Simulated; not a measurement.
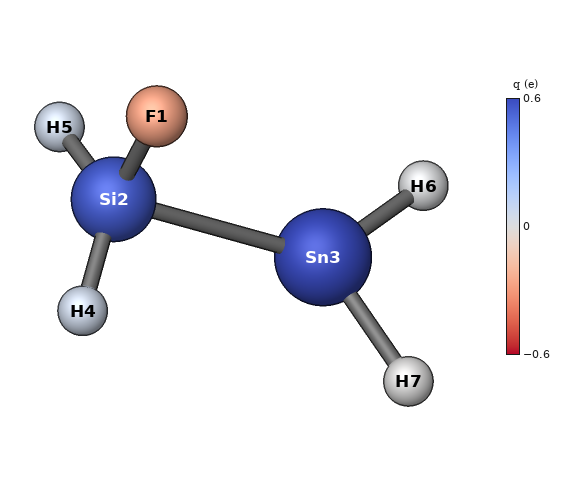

Atoms are coloured by their Mulliken charges. Charge +1, singlet. Geometry: atoms displaced at random (about 0.015 Å) from a stationary point of GFN2-xTB. Properties computed with RKS CAM-B3LYP-D4/def2-TZVPP, core potentials on Sn.

### Which atom carries the highest charge (most positive or least negative)?

Sn3 (0.60 e).

### And the lowest?

F1 (−0.27 e).

Give the Mulliken charges atom by atom.

```tsv
atom	value (e)
F1	−0.27
Si2	0.55
Sn3	0.60
H4	0.06
H5	0.06
H6	0.01
H7	0.00
```

Mulliken values depend strongly on the basis set and can even reverse the polarity of a bond.

Cost: the CAM-B3LYP-D4/def2-TZVPP run behind this (7 atoms in its input) took 2.5 s of wall time on 4 threads (processor not recorded). The program was a development build.
